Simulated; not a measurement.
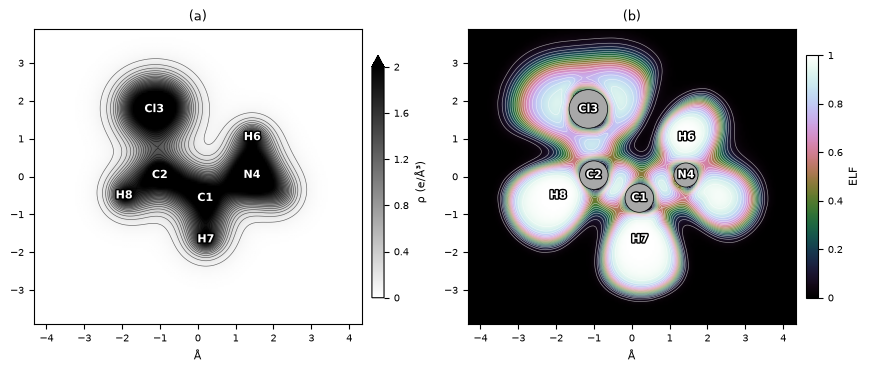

*C₂H₄ClN (SMILES N/C=C\Cl). (a) total electron density; (b) ELF on the plane of atoms Cl3, C2 and H8. Grey discs cover the atomic cores in the ELF map.*

Geometry: B3LYP/def2-SVP.

The calculation used an electronic-structure code, isolated molecule in a Gaussian basis; Kohn-Sham density functional theory, functional PBE0.

```csv
atom,x (Å),y (Å),z (Å)
C,0.1069,-0.0780,0.3697
C,-0.4106,1.1414,0.6008
Cl,0.2777,2.5819,-0.1270
N,1.2319,-0.3740,-0.3680
H,1.2718,-1.2934,-0.7912
H,1.5719,0.3722,-0.9675
H,-0.3768,-0.9322,0.8547
H,-1.2653,1.3187,1.2504
```

### Describe what can be read from this map.

The section cuts through C, Cl, N and H sites.
C–C (1.34 Å): ρ is about 2.3 e/Å³ halfway; the ELF peaks at about 0.95 between the atoms (a multiple bond).
C–N (1.38 Å): ρ at the midpoint is about 2.3 e/Å³; the ELF peaks at about 0.95 between the atoms; a covalent bond.
C–Cl (1.75 Å): ρ at the midpoint is about 1.4 e/Å³; the ELF peaks at about 0.90 between the atoms, as expected for localised, covalent bonding.
N–H (1.02 Å): ρ is about 2.9 e/Å³ halfway; the ELF climbs to about 1 towards the hydrogen, as it does in any bond to H: a covalent bond by its length.
C–H (1.09 Å): ρ at the midpoint is about 2 e/Å³; the ELF climbs to about 1 towards the hydrogen (a covalent bond by its length).
The ELF also peaks beside Cl3, away from the bonds: lone-pair regions.

Run time: the run behind this (8 atoms in its input) took 5.1 s of wall time on 2 threads of Arm Neoverse V1. The command was `dft run input.yaml --threads 2 --pin off --max-ram 5220MiB --events-out events.jsonl --progress --plain --runs-dir runs`. The host was shared, and the program was a development build.
